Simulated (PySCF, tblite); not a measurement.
**C5H13OPSi: infrared bands, NMR shifts, electronic excitations and core binding energies in gas and solvents**

Aim: compute the infrared bands, NMR shifts, electronic excitations and core binding energies of C5H13OPSi (`CO[C@@H]1CCP([SiH3])C1`), and see what a dielectric continuum does where one was used.

Computed with tblite 0.8.0 and PySCF 2.14.0, with density-fitted response routines of our own, on a single molecule, in the gas phase or a continuum. Atoms are numbered from 0 throughout.

## (1) The starting structure

21 atoms, charge 0, multiplicity 1; geometry from: force field or distance geometry start.

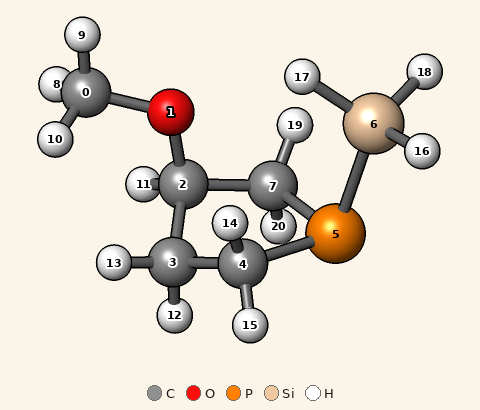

The starting geometry (carbon grey, oxygen red, phosphorus orange, silicon light orange, hydrogen white), atoms numbered.

## (2) Optimising the geometry with GFN2-xTB

What the job is given:

```
{"job": {"kind": "relax", "xc": "GFN2-xTB", "basis": "xTB"}, "charge": 0, "multiplicity": 1}
C      2.147200    -0.861300     1.332300
O      0.891600    -0.868800     0.633400
C      0.925500    -0.134400    -0.576700
C      0.762700     1.381100    -0.350700
C     -0.666000     1.607300     0.161100
P     -1.744800     0.520500    -0.912300
Si    -2.671200    -0.770300     0.640500
C     -0.286300    -0.544200    -1.430200
H      2.937500    -1.277000     0.706300
H      2.036200    -1.485300     2.228900
H      2.397200     0.151700     1.650700
H      1.836900    -0.362800    -1.122100
H      0.924500     1.916900    -1.272300
H      1.482700     1.759500     0.387200
H     -0.738500     1.372200     1.220100
H     -0.950100     2.660800     0.047300
H     -3.835000    -0.037900     1.204300
H     -1.725200    -1.069800     1.744400
H     -3.131200    -2.024800     0.004000
H     -0.504900    -1.617200    -1.357900
H     -0.097700    -0.299100    -2.480300
```

Started as:

```bash
OMP_NUM_THREADS=1 python probes_run.py task.json out
```

This one command runs all jobs of the session in turn.

Log:

```text
step      E/eV     max force
  0    -697.88847    0.922
  1    -697.92825    0.333
  2    -697.93839    0.233
  3    -697.94696    0.238
  4    -697.95228    0.241
  5    -697.95693    0.209
  6    -697.95987    0.136
  7    -697.96183    0.126
  8    -697.96325    0.096
  9    -697.96433    0.085
 10    -697.96524    0.078
 11    -697.96620    0.108
 12    -697.96732    0.117
 13    -697.96856    0.093
 14    -697.96965    0.071
 15    -697.97045    0.058
 16    -697.97110    0.068
 17    -697.97172    0.077
 18    -697.97227    0.053
 19    -697.97273    0.053
 20    -697.97313    0.071
 21    -697.97356    0.071
 22    -697.97403    0.054
 23    -697.97452    0.045
 24    -697.97498    0.050
 25    -697.97546    0.069
 26    -697.97600    0.076
 27    -697.97658    0.066
 28    -697.97717    0.056
 29    -697.97780    0.055
 30    -697.97857    0.074
 31    -697.97962    0.084
 32    -697.98088    0.090
 33    -697.98212    0.085
 34    -697.98308    0.066
 35    -697.98378    0.064
 36    -697.98437    0.067
 37    -697.98499    0.062
 38    -697.98565    0.061
 39    -697.98629    0.058
 40    -697.98690    0.060
 41    -697.98747    0.052
 42    -697.98805    0.054
 43    -697.98864    0.058
 44    -697.98925    0.057
 45    -697.98986    0.064
 46    -697.99049    0.061
 47    -697.99108    0.069
 48    -697.99160    0.063
 49    -697.99204    0.049
 50    -697.99245    0.060
 51    -697.99284    0.054
 52    -697.99318    0.039
 53    -697.99345    0.038
 54    -697.99368    0.042
 55    -697.99397    0.049
 56    -697.99432    0.045
 57    -697.99464    0.040
 58    -697.99488    0.036
 59    -697.99512    0.049
 60    -697.99539    0.060
 61    -697.99568    0.049
 62    -697.99594    0.038
 63    -697.99616    0.031
 64    -697.99636    0.036
 65    -697.99655    0.037
 66    -697.99666    0.021
 67    -697.99672    0.016
 68    -697.99677    0.015
 69    -697.99683    0.018
 70    -697.99688    0.017
 71    -697.99693    0.013
 72    -697.99697    0.015
 73    -697.99702    0.018
 74    -697.99710    0.028
 75    -697.99722    0.037
 76    -697.99739    0.035
 77    -697.99757    0.031
 78    -697.99776    0.036
 79    -697.99797    0.037
 80    -697.99820    0.048
 81    -697.99843    0.044
 82    -697.99865    0.030
 83    -697.99886    0.038
 84    -697.99911    0.040
 85    -697.99939    0.048
 86    -697.99970    0.047
 87    -698.00005    0.047
 88    -698.00052    0.052
 89    -698.00111    0.066
 90    -698.00179    0.078
 91    -698.00219    0.090
 92    -698.00306    0.068
 93    -698.00380    0.063
 94    -698.00522    0.166
 95    -698.00699    0.096
 96    -698.00864    0.086
 97    -698.00995    0.262
 98    -698.01345    0.103
 99    -698.01644    0.107
100    -698.02432    0.151
101    -698.02959    0.198
102    -698.03284    0.200
103    -698.03798    0.132
104    -698.04111    0.168
105    -698.04418    0.134
106    -698.04733    0.135
107    -698.05098    0.131
108    -698.05267    0.132
109    -698.05411    0.097
110    -698.05495    0.059
111    -698.05572    0.053
112    -698.05661    0.050
113    -698.05704    0.043
114    -698.05739    0.043
115    -698.05766    0.042
116    -698.05796    0.039
117    -698.05835    0.047
118    -698.05880    0.044
119    -698.05921    0.035
120    -698.05958    0.039
121    -698.05990    0.031
122    -698.06015    0.029
123    -698.06032    0.028
124    -698.06046    0.028
125    -698.06064    0.038
126    -698.06089    0.039
127    -698.06117    0.038
128    -698.06140    0.027
129    -698.06156    0.027
130    -698.06169    0.025
131    -698.06182    0.027
132    -698.06195    0.025
133    -698.06205    0.020
134    -698.06214    0.017
135    -698.06221    0.014
136    -698.06226    0.016
137    -698.06231    0.016
138    -698.06236    0.017
139    -698.06242    0.013
140    -698.06246    0.015
141    -698.06251    0.015
142    -698.06257    0.015
143    -698.06265    0.019
144    -698.06276    0.020
145    -698.06287    0.023
146    -698.06299    0.025
147    -698.06312    0.025
148    -698.06328    0.026
149    -698.06346    0.027
150    -698.06360    0.024
151    -698.06371    0.026
152    -698.06382    0.030
153    -698.06394    0.029
154    -698.06406    0.032
155    -698.06419    0.027
156    -698.06433    0.022
157    -698.06444    0.023
158    -698.06454    0.019
159    -698.06464    0.016
160    -698.06471    0.015
161    -698.06476    0.013
162    -698.06480    0.012
163    -698.06483    0.010
```

Along the way: (not every step is listed)

| step | energy from step 0 (eV) | largest force (eV/Å) |
| --- | --- | --- |
| 0 | 0.0000 | 0.9224 |
| 1 | -0.0398 | 0.3334 |
| 2 | -0.0499 | 0.2334 |
| 3 | -0.0585 | 0.2377 |
| 4 | -0.0638 | 0.2407 |
| 5 | -0.0685 | 0.2093 |
| 6 | -0.0714 | 0.1355 |
| 7 | -0.0734 | 0.1257 |
| 8 | -0.0748 | 0.0955 |
| 23 | -0.0861 | 0.0447 |
| 38 | -0.0972 | 0.0612 |
| 53 | -0.1050 | 0.0381 |
| 68 | -0.1083 | 0.0147 |
| 83 | -0.1104 | 0.0384 |
| 98 | -0.1250 | 0.1026 |
| 113 | -0.1686 | 0.0432 |
| 128 | -0.1729 | 0.0270 |
| 143 | -0.1742 | 0.0194 |
| 158 | -0.1761 | 0.0191 |
| 159 | -0.1762 | 0.0159 |
| 160 | -0.1762 | 0.0154 |
| 161 | -0.1763 | 0.0135 |
| 162 | -0.1763 | 0.0119 |
| 163 | -0.1764 | 0.0095 |

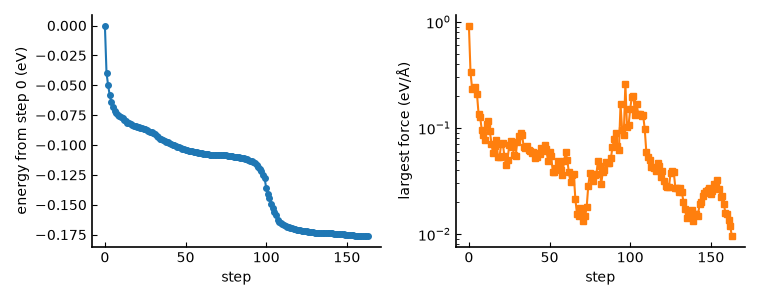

Energy and largest force along the relaxation.

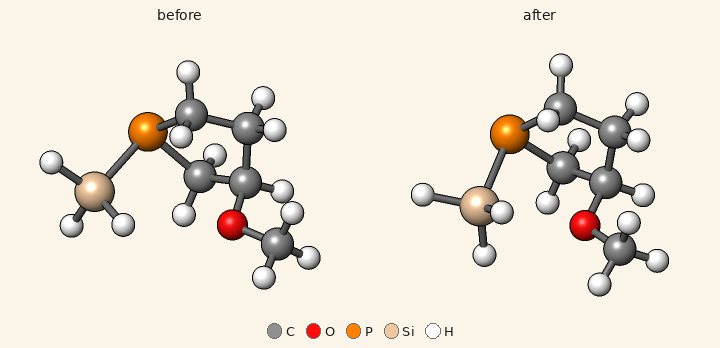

The geometry before (left) and after (right).

Distances of close pairs at the start and the end, largest changes first:

| bond | before (Å) | after (Å) | change (Å) |
| --- | --- | --- | --- |
| C0–O1 | 1.437 | 1.402 | -0.035 |
| P5–Si6 | 2.222 | 2.251 | +0.029 |
| Si6–H18 | 1.480 | 1.459 | -0.021 |
| Si6–H17 | 1.484 | 1.464 | -0.020 |
| C2–H11 | 1.086 | 1.103 | +0.017 |
| P5–C7 | 1.879 | 1.863 | -0.015 |
| C2–C7 | 1.538 | 1.522 | -0.015 |
| Si6–H16 | 1.486 | 1.472 | -0.014 |

The final coordinates are the input of the step that follows.

## (3) Harmonic vibrations with GFN2-xTB

What the job is given:

```
{"job": {"kind": "ir", "xc": "GFN2-xTB", "basis": "xTB"}, "charge": 0, "multiplicity": 1}
C      1.620220    -1.042531     1.364861
O      0.577649    -0.965572     0.430285
C      0.807959    -0.138394    -0.691382
C      0.824999     1.356031    -0.357471
C     -0.604963     1.783599    -0.017993
P     -1.797662     0.551495    -0.784993
Si    -2.074105    -0.857611     0.948120
C     -0.384756    -0.332874    -1.617310
H      2.563756    -1.317513     0.878215
H      1.335784    -1.820535     2.071018
H      1.763675    -0.102357     1.908820
H      1.754879    -0.438698    -1.171758
H      1.180029     1.888303    -1.241450
H      1.509764     1.576602     0.462186
H     -0.772399     1.816542     1.059981
H     -0.817737     2.780020    -0.412414
H     -3.521408    -0.779630     1.205682
H     -1.408481    -0.438990     2.183361
H     -1.761088    -2.237377     0.593055
H     -0.618049    -1.387036    -1.762561
H     -0.186985     0.123471    -2.590388
```

Log:

```text
mode    cm-1     km/mol
  1      57.3      0.75
  2      77.8      1.41
  3     119.5      7.70
  4     178.8      3.11
  5     209.4      0.57
  6     220.8      5.23
  7     236.2      3.17
  8     301.2      6.13
  9     366.4      0.91
 10     407.2      7.56
 11     455.1     21.90
 12     500.7     52.25
 13     517.9      6.27
 14     558.2     20.63
 15     652.1      1.39
 16     708.5      4.64
 17     733.8    263.20
 18     745.5    124.11
 19     787.7     10.63
 20     810.8    315.00
 21     834.6    112.51
 22     841.5     41.38
 23     886.5      7.34
 24     930.1      2.12
 25     977.5     22.48
 26    1012.6      1.98
 27    1073.7      1.36
 28    1096.8     48.56
 29    1101.3     28.31
 30    1129.6      1.91
 31    1141.3      4.14
 32    1157.6     15.96
 33    1197.2     20.22
 34    1221.3      3.23
 35    1242.7      8.50
 36    1265.2     13.24
 37    1306.9      4.75
 38    1324.6     22.13
 39    1404.3      0.50
 40    1437.3      1.54
 41    1461.9      1.39
 42    1469.3      2.83
 43    1486.4      5.25
 44    1491.4      1.94
 45    2181.5    348.23
 46    2228.0    185.49
 47    2281.8    240.34
 48    2825.0    103.51
 49    2909.3     49.51
 50    2929.9     42.82
 51    2949.3      9.30
 52    2952.9     15.52
 53    2971.6     14.45
 54    2981.5     49.64
 55    2993.1     27.38
 56    2996.3     25.32
 57    3027.0     12.35
```

Which atoms move in the most intense modes:

| cm⁻¹ | km/mol | atoms |
| --- | --- | --- |
| 734 | 263.2 | H17 31 %, H18 29 % |
| 746 | 124.1 | C7 17 %, H18 11 %, H17 11 % |
| 811 | 315.0 | H18 47 %, H16 35 %, H17 13 % |
| 835 | 112.5 | H16 36 %, H17 36 % |
| 2182 | 348.2 | H16 94 % |
| 2228 | 185.5 | H17 94 % |
| 2282 | 240.3 | H18 95 % |
| 2825 | 103.5 | H11 93 % |

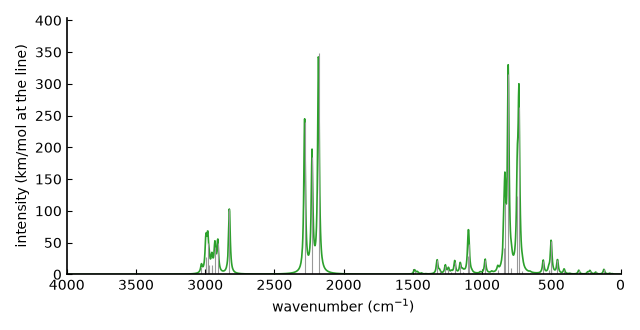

The infrared spectrum from these modes, unscaled. Lines are broadened to a width of 14 cm⁻¹ (Lorentzian).

## (4) Optimising the geometry at PBE0-D3(BJ)/def2-SVP

What the job is given:

```
{"job": {"xc": "PBE0", "basis": "def2-SVP", "d3": "d3bj", "grid": 1, "shake": 0.01, "kind": "geom"}, "charge": 0, "multiplicity": 1}
C      1.640630    -1.068090     1.369040
O      0.571970    -0.970100     0.428130
C      0.787760    -0.140710    -0.700030
C      0.858230     1.358290    -0.361000
C     -0.607780     1.776920    -0.028540
P     -1.801570     0.556310    -0.787380
Si    -2.064530    -0.859610     0.948360
C     -0.369300    -0.327420    -1.622360
H      2.561930    -1.312110     0.897570
H      1.333090    -1.822970     2.081040
H      1.754810    -0.105270     1.917650
H      1.760680    -0.437780    -1.165060
H      1.151750     1.898520    -1.251050
H      1.493080     1.579370     0.469190
H     -0.776850     1.805780     1.060240
H     -0.818260     2.794080    -0.404940
H     -3.519470    -0.768510     1.203630
H     -1.417740    -0.433150     2.189190
H     -1.763240    -2.245210     0.595350
H     -0.642990    -1.380130    -1.757650
H     -0.203370     0.124080    -2.600030
```

Log:

```text
step   0  E = -903.45974684  max force = 0.045492
step   1  E = -903.46837002  max force = 0.008821
step   2  E = -903.46871626  max force = 0.001639
step   3  E = -903.46876033  max force = 0.000612
step   4  E = -903.46877704  max force = 0.000970
step   5  E = -903.46878889  max force = 0.000721
step   6  E = -903.46879585  max force = 0.000665
step   7  E = -903.46880517  max force = 0.000366
optimisation converged
```

It took 2.5 min on 1 thread of Arm Neoverse V2, shared host; peak memory 0.78 GiB.

Step by step:

| step | energy from step 0 (eV) | largest force component (eV/Å) |
| --- | --- | --- |
| 0 | 0.0000 | 2.3393 |
| 1 | -0.2346 | 0.4536 |
| 2 | -0.2441 | 0.0843 |
| 3 | -0.2453 | 0.0315 |
| 4 | -0.2457 | 0.0499 |
| 5 | -0.2460 | 0.0371 |
| 6 | -0.2462 | 0.0342 |
| 7 | -0.2465 | 0.0188 |

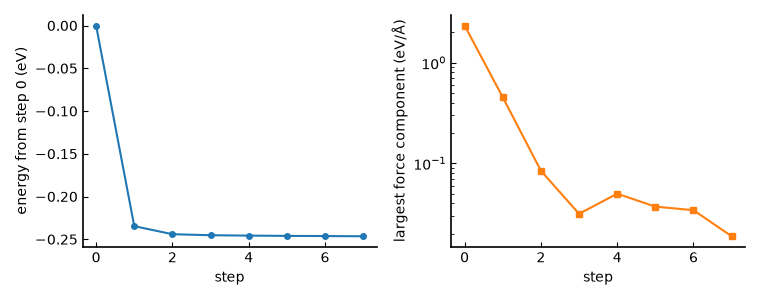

Energy and largest force along the relaxation.

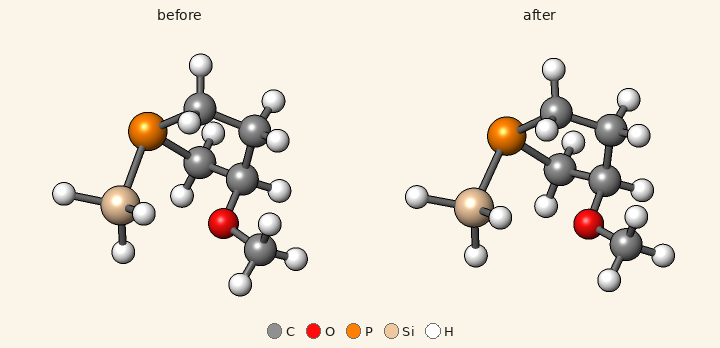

The geometry before (left) and after (right).

Distances of close pairs at the start and the end, largest changes first:

| bond | before (Å) | after (Å) | change (Å) |
| --- | --- | --- | --- |
| C0–H8 | 1.063 | 1.108 | +0.045 |
| C3–H13 | 1.068 | 1.102 | +0.034 |
| Si6–H18 | 1.461 | 1.495 | +0.033 |
| C0–O1 | 1.427 | 1.394 | -0.033 |
| Si6–H17 | 1.463 | 1.495 | +0.033 |
| C4–P5 | 1.868 | 1.897 | +0.029 |
| C3–C4 | 1.560 | 1.533 | -0.028 |
| C2–C7 | 1.491 | 1.519 | +0.027 |

The end geometry stands in the next job.

| at the end point | value |
| --- | --- |
| point group (found at 0.08 Å tolerance) | C1 |
| rotational constants (GHz, main isotopes) | 1.802, 1.298, 0.993 |
| dipole moment (D) | 3.19 |

## (5) Nuclear shieldings: PBE0/pcSseg-1

What the job is given:

```
{"job": {"kind": "nmr", "xc": "PBE0", "basis": "pcSseg-1"}, "charge": 0, "multiplicity": 1}
C      1.752837    -0.847411     1.385186
O      0.701328    -0.896589     0.471159
C      0.854367    -0.119863    -0.692820
C      0.756843     1.380548    -0.417332
C     -0.682627     1.705738    -0.003084
P     -1.810292     0.440280    -0.855691
Si    -2.220757    -0.926816     0.920154
C     -0.327866    -0.456166    -1.585077
H      2.716442    -1.125586     0.914331
H      1.530997    -1.571597     2.181212
H      1.872759     0.148629     1.850607
H      1.820329    -0.369069    -1.179143
H      1.017110     1.910217    -1.348258
H      1.486446     1.709828     0.339764
H     -0.809283     1.651390     1.088126
H     -0.972750     2.721022    -0.310755
H     -3.684722    -0.838290     1.233690
H     -1.488584    -0.526326     2.161081
H     -1.933394    -2.349738     0.564734
H     -0.491751    -1.541540    -1.648704
H     -0.159877    -0.076018    -2.604813
```

Level: GIAO PBE0/pcSseg-1 NMR shielding, non-relativistic, gas phase.

Log:

```text
coarse grid: 17824 points
cycle   1  E = -903.6578512056  dE =  7.198e-01  |g| = 5.653e-01  |ddm| = 4.015e+00
cycle   2  E = -903.5942631176  dE =  6.359e-02  |g| = 8.140e-01  |ddm| = 1.290e+00
cycle   3  E = -903.7223671672  dE = -1.281e-01  |g| = 7.987e-02  |ddm| = 8.689e-01
cycle   4  E = -903.7233670154  dE = -9.998e-04  |g| = 3.261e-02  |ddm| = 9.432e-02
cycle   5  E = -903.7236018598  dE = -2.348e-04  |g| = 8.425e-03  |ddm| = 3.769e-02
cycle   6  E = -903.7236185170  dE = -1.666e-05  |g| = 2.527e-03  |ddm| = 1.248e-02
cycle   7  E = -903.7236200547  dE = -1.538e-06  |g| = 4.479e-04  |ddm| = 2.894e-03
final grid: 160936 points
cycle   8  E = -903.7833169275  dE = -3.942e-05  |g| = 1.135e-02  |ddm| = 3.515e-02
cycle   9  E = -903.7832909647  dE =  2.596e-05  |g| = 1.621e-02  |ddm| = 1.956e-02
cycle  10  E = -903.7833430770  dE = -5.211e-05  |g| = 1.200e-03  |ddm| = 1.260e-02
cycle  11  E = -903.7833433940  dE = -3.170e-07  |g| = 2.505e-04  |ddm| = 1.521e-03
cycle  12  E = -903.7833434075  dE = -1.346e-08  |g| = 8.433e-05  |ddm| = 4.067e-04
cycle  13  E = -903.7833434091  dE = -1.640e-09  |g| = 3.144e-05  |ddm| = 1.367e-04
cycle  14  E = -903.7833434093  dE = -2.262e-10  |g| = 3.452e-06  |ddm| = 2.883e-05
converged SCF energy = -903.7833434093

GIAO shielding tensors (ppm)
atom      isotropic    diamagn.    paramagn.     s11        s22        s33       span
  0 C      130.646     243.412    -112.766     99.143    110.008    182.786     83.643
  1 O      292.587     400.145    -107.557    255.209    281.029    341.524     86.316
  2 C       99.998     245.400    -145.401     86.408     87.195    126.392     39.985
  3 C      153.460     249.892     -96.433    120.405    166.320    173.655     53.250
  4 C      159.890     251.399     -91.510    134.891    163.223    181.555     46.663
  5 P      446.351     965.775    -519.424    330.187    446.139    562.729    232.542
  6 Si     394.749     878.964    -484.215    331.327    387.610    465.309    133.983
  7 C      147.848     252.234    -104.386    127.389    144.260    171.895     44.506
  8 H       28.442      28.544      -0.103     24.103     25.358     35.863     11.760
  9 H       27.728      28.873      -1.145     23.303     25.225     34.656     11.352
 10 H       28.087      30.186      -2.099     23.305     26.318     34.638     11.333
 11 H       27.560      31.922      -4.362     24.357     25.775     32.547      8.190
 12 H       30.354      31.676      -1.322     24.862     27.419     38.780     13.918
 13 H       28.784      31.579      -2.795     24.140     27.201     35.010     10.870
 14 H       29.704      31.636      -1.933     25.556     27.510     36.046     10.489
 15 H       29.295      29.799      -0.504     23.496     26.905     37.484     13.988
 16 H       27.135      28.283      -1.149     23.141     24.827     33.435     10.295
 17 H       27.563      29.661      -2.098     23.560     27.657     31.470      7.910
 18 H       27.155      29.064      -1.909     23.601     25.527     32.337      8.736
 19 H       29.454      31.391      -1.937     25.796     26.390     36.177     10.381
 20 H       29.592      30.988      -1.396     24.156     26.740     37.882     13.726
```

Run time: 42 s. Hardware: 1 thread of Arm Neoverse V2, shared host; peak memory 1 GiB.

Shifts follow as δ = σ(reference) − σ, with reference shieldings (ppm) from runs at the same level and on the same kind of geometry: 1H TMS 31.27, 13C TMS 184.4, 29Si TMS 352.0, 17O H2O 334.6, 31P H3PO4 310.1. The references are single molecules in the gas phase, so shifts against H2O, NH3, PH3, H3PO4 or CFCl3 are not on the usual liquid scales and can be off by tens of ppm. Atoms listed in one row are averaged.

| atoms | environment | σ (ppm) | δ (ppm) | δ scaled to CDCl3 |
| --- | --- | --- | --- | --- |
| C2 | sp3 CH bonded to O | 100.0 | 84.4 | 81.5 |
| C0 | methyl carbon bonded to O | 130.6 | 53.8 | 51.7 |
| C7 | sp3 CH2 bonded to P | 147.8 | 36.6 | 35.0 |
| C3 | sp3 CH2 in a ring | 153.5 | 30.9 | 29.5 |
| C4 | sp3 CH2 bonded to P | 159.9 | 24.5 | 23.3 |
| H16, H17, H18 | hydrogen on a silicon bonded to P | 27.28 | 3.98 | – |
| H11 | hydrogen on an sp3 CH bonded to O | 27.56 | 3.71 | 3.73 |
| H8, H9, H10 | hydrogen on a methyl carbon bonded to O | 28.09 | 3.18 | 3.23 |
| H13 | hydrogen on an sp3 CH2 in a ring | 28.78 | 2.48 | 2.57 |
| H15 | hydrogen on an sp3 CH2 bonded to P | 29.30 | 1.97 | 2.08 |
| H19 | hydrogen on an sp3 CH2 bonded to P | 29.45 | 1.81 | 1.93 |
| H20 | hydrogen on an sp3 CH2 bonded to P | 29.59 | 1.67 | 1.80 |
| H14 | hydrogen on an sp3 CH2 bonded to P | 29.70 | 1.56 | 1.70 |
| H12 | hydrogen on an sp3 CH2 in a ring | 30.35 | 0.91 | 1.08 |
| O1 | ether oxygen | 292.6 | 42.0 | – |
| P5 | phosphorus bonded to 2 C, Si, in a 5-membered ring | 446.4 | -136.2 | – |
| Si6 | silicon bonded to P, 3 H | 394.7 | -42.8 | – |

The scaled column applies a straight-line fit of computed shieldings to shifts measured in CDCl3 (root-mean-square error 0.21 ppm for H, 2.0 ppm for C).

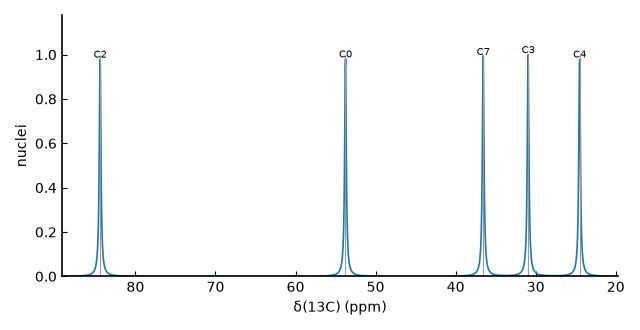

13C lines at the computed shifts, without couplings. Lines are broadened to a width of 0.24 ppm (Lorentzian).

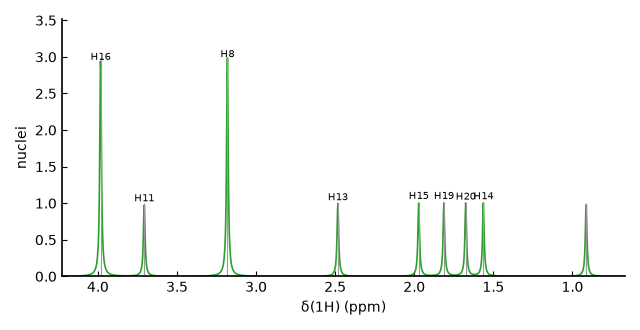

1H lines at the computed shifts, without couplings. Lines are broadened to a width of 0.01 ppm (Lorentzian).

The run also stored atomic charges by several schemes (e):

| atoms | Mulliken | IAO | Hirshfeld | ESP fit |
| --- | --- | --- | --- | --- |
| C0 | -0.02 | -0.19 | -0.04 | -0.27 |
| O1 | -0.51 | -0.39 | -0.11 | -0.24 |
| C2 | -0.01 | 0.09 | 0.04 | 0.09 |
| C3 | -0.17 | -0.27 | -0.08 | -0.19 |
| C4 | -0.43 | -0.42 | -0.11 | 0.21 |
| P5 | 0.04 | 0.17 | 0.04 | -0.40 |
| Si6 | 0.40 | 0.39 | 0.23 | 0.52 |
| C7 | -0.38 | -0.43 | -0.12 | 0.02 |

Hirshfeld charges:

C0 -0.04; O1 -0.11; C2 0.04; C3 -0.08; C4 -0.11; P5 0.04; Si6 0.23; C7 -0.12; H8 0.04; H9 0.05; H10 0.04; H11 0.03; H12 0.04; H13 0.04; H14 0.03; H15 0.04; H16 -0.09; H17 -0.08; H18 -0.08; H19 0.04; H20 0.04

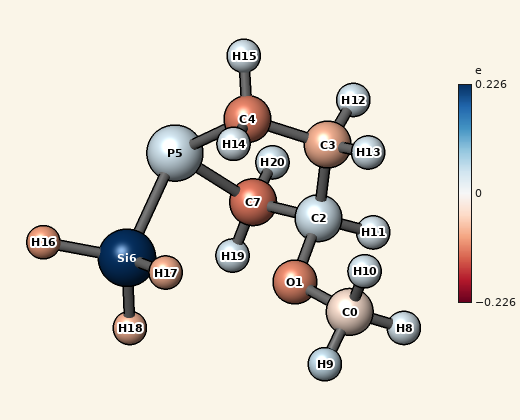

Hirshfeld charges, as colours on the atoms.

Mayer bond orders: C0–O1 0.93, O1–C2 0.90, C2–C3 1.00, C3–C4 0.99, C4–P5 0.95, P5–Si6 0.88, P5–C7 0.96, C7–C2 1.01.

Ring of atoms C2, C3, C4, P5, C7: NICS(0) -6.9, NICS(1) -4.8, NICS(1)zz -6.4 ppm (means of both faces). The ring holds saturated atoms, so no π current runs round it: these values come from its σ bonds, any local π bonds and neighbouring rings, and say nothing of aromaticity.

(Part 1 of 3 ends here.)
